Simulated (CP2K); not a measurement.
# MNDO run of Be2H4 ((HBe-mu-H)2)

Aim: the energy difference between two shapes of Be2H4 ((HBe-mu-H)2) at MNDO, from 2 runs. 

The results are computed with CP2K 2026.2.

2 further runs of the same task are left out: 2 set aside as unsound or not needed.

**1. Starting point**

Be2H4: 6 atoms, total charge 0, spin state singlet. The shape comes from GFN2-xTB, which is rough for such elements, and wasn't checked as a minimum.

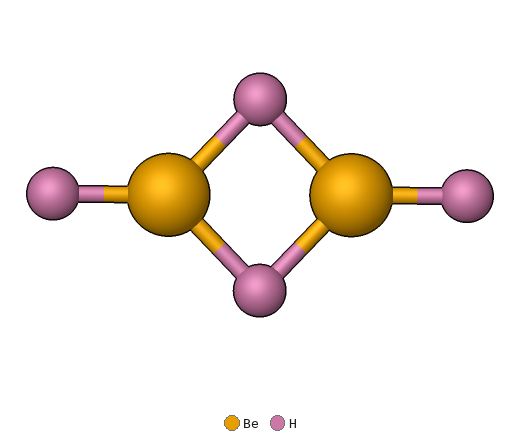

The structure, seen from a chosen angle (beryllium amber, hydrogen pink).

**2. Energy and forces at MNDO**

molecule.xyz reads:

```xyz
6

Be    -0.467270     0.905320     0.084100
H     -1.048410     2.053320     0.200840
H     -0.946290    -0.489430     0.077920
Be     0.466060    -0.904900    -0.086820
H      1.050010    -2.053650    -0.189130
H      0.945900     0.489340    -0.086910
```

run.py reads:

```python
import numpy as np
from ase.io import read
from ase.calculators.cp2k import CP2K

atoms = read("molecule.xyz")
atoms.set_cell([10.1, 12.1, 8.4])
atoms.center()
inp = """
&FORCE_EVAL
 METHOD QUICKSTEP
 &DFT
  ! Quickstep
  &QS
   METHOD MNDO
   EPS_DEFAULT 1.0E-10
   &SE
    &COULOMB
     CUTOFF [angstrom] 50
     RC_RANGE [angstrom] 0
    &END COULOMB
    &EXCHANGE
     CUTOFF [angstrom] 50
     RC_RANGE [angstrom] 0
    &END EXCHANGE
   &END SE
  &END QS
  &POISSON
   PERIODIC NONE
   POISSON_SOLVER ANALYTIC
  &END POISSON
  ! self-consistent field
  &SCF
   SCF_GUESS ATOMIC
   EPS_SCF 1.0E-07
   MAX_SCF 40
   &OT
    MINIMIZER CG
    PRECONDITIONER FULL_ALL
   &END OT
   &OUTER_SCF
    EPS_SCF 1.0E-07
    MAX_SCF 8
   &END OUTER_SCF
  &END SCF
  &PRINT
   &MOMENTS
    PERIODIC F
    REFERENCE COM
    MAX_MOMENT 1
   &END MOMENTS
   &MO_CUBES
    NLUMO 3
    NHOMO -1
    WRITE_CUBE F
   &END MO_CUBES
   &HIRSHFELD OFF
   &END HIRSHFELD
  &END PRINT
 &END DFT
 ! structure
 &SUBSYS
 &END SUBSYS
&END FORCE_EVAL
"""
cp2k = CP2K(command="cp2k.psmp -s", label="job", inp=inp, basis_set=None, basis_set_file=None, potential_file=None, pseudo_potential=None, xc=None, cutoff=None, max_scf=None, charge=None, uks=False,
            force_eval_method=None, print_level="LOW", poisson_solver=None, stress_tensor=False)
atoms.calc = cp2k
e = atoms.get_potential_energy()
f = atoms.get_forces()
print(f"energy = {e:.6f} eV")
print("forces (eV/angstrom):")
for s, v in zip(atoms.get_chemical_symbols(), f):
    print(f"{s:2s} {v[0]:10.5f} {v[1]:10.5f} {v[2]:10.5f}")
```

Command:

```bash
$ OMP_NUM_THREADS=1 python run.py
```

Standard output:

```text
energy = -113.713333 eV
forces (eV/angstrom):
Be   -0.18252    0.43572    0.04189
H     0.05048   -0.10463   -0.01371
H    -0.38753   -0.22537    0.03357
Be    0.20318   -0.44759   -0.04111
H    -0.05776    0.11326    0.00975
H     0.37415    0.22861   -0.03040
```

job.out (excerpt; [...] marks lines left out):

```text
CP2K| version string:                                       CP2K version 2026.2
[...]
 GLOBAL| Method name                                                        CP2K
[...]
 GLOBAL| Run type                                                   ENERGY_FORCE
[...]
 *** WARNING in qs_kind_types.F:2264 :: Information provided in the input ***
 *** file regarding BASIS for KIND <Be> will be ignored!                  ***
 *** WARNING in qs_kind_types.F:2264 :: Information provided in the input ***
 *** file regarding BASIS for KIND <H> will be ignored!                   ***
[...]
                             - Atoms:                                          6
[...]
                             - Spherical basis functions:                     12
[...]
 Number of electrons:                                                          8
[...]
     1 OT CG       0.15E+00    0.0     0.39824271        -2.6638539546 -2.66E+00
[...]
     7 OT CG       0.40E+00    0.0     0.00000002        -4.1788882850 -2.16E-13
  *** SCF run converged in     7 steps ***
  Core-core repulsion energy [eV]:                            168.42201121172636
  Core Hamiltonian energy [eV]:                              -137.75289926389465
  Two-electron integral energy [eV]:                         -288.76489033099273
  Electronic energy [eV]:                                    -282.13534442939101
  Total energy [eV]:                                         -113.71333321766465
  Atomic reference energy [eV]:                               111.74664391599003
  Heat of formation [kcal/mol]:                               -45.35293630505640
[...]
 SE_DIPOLE| Moment [Debye]          0.00894497      -0.00442672       0.02894572
 SE_DIPOLE| Derivative [a.u.]       0.00000000       0.00000000       0.00000000
 *** WARNING in qs_scf_post_se.F:140 :: Printing of MO cube files not ***
 *** implemented for Semi-Empirical method.                           ***
 ENERGY| Total FORCE_EVAL ( QS ) energy [hartree]             -4.178888285031742
[...]
```

It took 1.3 s on 1 thread of Arm Neoverse V1, shared host.

**3. The distorted shape at the same level**

molecule.xyz reads:

```xyz
6

Be    -0.457348     0.895168     0.201040
H     -1.015100     2.044396     0.176038
H     -1.043710    -0.442223     0.048454
Be     0.507070    -0.884116    -0.109633
H      1.095784    -2.033670    -0.103193
H      1.032710     0.458178    -0.014892
```

job.py reads:

```python
import numpy as np
from ase.io import read
from ase.calculators.cp2k import CP2K

atoms = read("molecule.xyz")
atoms.set_cell([10.1, 12.1, 8.3])
atoms.center()
cp2k_input = """
&FORCE_EVAL
  METHOD Quickstep
  &DFT
    # Quickstep
    &QS
      METHOD MNDO
      EPS_DEFAULT 1.0E-10
      &SE
        &COULOMB
          CUTOFF [angstrom] 50
          RC_RANGE [angstrom] 0
        &END COULOMB
        &EXCHANGE
          CUTOFF [angstrom] 50
          RC_RANGE [angstrom] 0
        &END EXCHANGE
      &END SE
    &END QS
    # cluster boundary conditions
    &POISSON
      PERIODIC NONE
      POISSON_SOLVER ANALYTIC
    &END POISSON
    # self-consistent field
    &SCF
      SCF_GUESS ATOMIC
      EPS_SCF 1.0E-07
      MAX_SCF 40
      &OT
        MINIMIZER CG
        PRECONDITIONER FULL_ALL
      &END OT
      &OUTER_SCF
        EPS_SCF 1.0E-07
        MAX_SCF 8
      &END OUTER_SCF
    &END SCF
    # extra output
    &PRINT
      &MOMENTS
        PERIODIC F
        REFERENCE COM
        MAX_MOMENT 1
      &END MOMENTS
      &MO_CUBES
        NLUMO 3
        NHOMO -1
        WRITE_CUBE F
      &END MO_CUBES
      &HIRSHFELD OFF
      &END HIRSHFELD
    &END PRINT
  &END DFT
  # structure
  &SUBSYS
  &END SUBSYS
&END FORCE_EVAL
"""
cp2k = CP2K(command="cp2k.psmp -s", label="gas", inp=cp2k_input, basis_set=None, basis_set_file=None, potential_file=None, pseudo_potential=None, xc=None, cutoff=None, max_scf=None, charge=None, uks=False,
            force_eval_method=None, print_level="LOW", poisson_solver=None, stress_tensor=False)
atoms.calc = cp2k
print("E / eV:", round(atoms.get_potential_energy(), 6))
forces = atoms.get_forces()
print(np.array2string(forces, precision=5, suppress_small=True))
print("largest force / (eV/A): %.4f" % np.linalg.norm(forces, axis=1).max())
```

Command:

```bash
$ OMP_NUM_THREADS=1 python job.py
```

Standard output:

```text
E / eV: -113.626274
[[ 0.12091 -0.03944 -0.47082]
 [ 0.04187  0.17634  0.18227]
 [ 0.72076 -0.29376  0.03255]
 [-0.43797 -0.30551  0.22405]
 [-0.16556  0.03976 -0.11183]
 [-0.28     0.42261  0.14377]]
largest force / (eV/A): 0.7790
```

gas.out (excerpt; [...] marks lines left out):

```text
CP2K| version string:                                       CP2K version 2026.2
[...]
 GLOBAL| Method name                                                        CP2K
[...]
 GLOBAL| Run type                                                   ENERGY_FORCE
[...]
 *** WARNING in qs_kind_types.F:2264 :: Information provided in the input ***
 *** file regarding BASIS for KIND <Be> will be ignored!                  ***
 *** WARNING in qs_kind_types.F:2264 :: Information provided in the input ***
 *** file regarding BASIS for KIND <H> will be ignored!                   ***
[...]
                             - Atoms:                                          6
[...]
                             - Spherical basis functions:                     12
[...]
 Number of electrons:                                                          8
[...]
     1 OT CG       0.15E+00    0.0     0.38825534        -2.6574529498 -2.66E+00
[...]
     7 OT CG       0.40E+00    0.0     0.00000002        -4.1756889160 -2.01E-13
  *** SCF run converged in     7 steps ***
  Core-core repulsion energy [eV]:                            166.77945150990226
  Core Hamiltonian energy [eV]:                              -137.40147175254322
  Two-electron integral energy [eV]:                         -286.00850743450502
  Electronic energy [eV]:                                    -280.40572546979570
  Total energy [eV]:                                         -113.62627395989345
  Atomic reference energy [eV]:                               111.74664391599003
  Heat of formation [kcal/mol]:                               -43.34530196794940
[...]
 SE_DIPOLE| Moment [Debye]         -0.05458270       0.06030215      -0.11802837
 SE_DIPOLE| Derivative [a.u.]       0.00000000       0.00000000       0.00000000
 *** WARNING in qs_scf_post_se.F:140 :: Printing of MO cube files not ***
 *** implemented for Semi-Empirical method.                           ***
 ENERGY| Total FORCE_EVAL ( QS ) energy [hartree]             -4.175688916038590
[...]
```

It took 1.4 s on 1 thread of Arm Neoverse V1, shared host.

**4. Summary of results**

Level: MNDO.

| quantity | value |
| --- | --- |
| first shape: total energy | -4.17889 Eh |
| first shape: dipole moment | 0.03 D |
| first shape: heat of formation | -45.4 kcal/mol |
| distorted shape: total energy | -4.17569 Eh |
| distorted shape: dipole moment | 0.14 D |
| distorted shape: heat of formation | -43.3 kcal/mol |
| energy change with the atoms displaced | 0.087 eV |

What this shows: With the atoms displaced the energy rises by 0.09 eV (8.4 kJ/mol). The first shape isn't relaxed at this level, so the change isn't measured from a minimum.
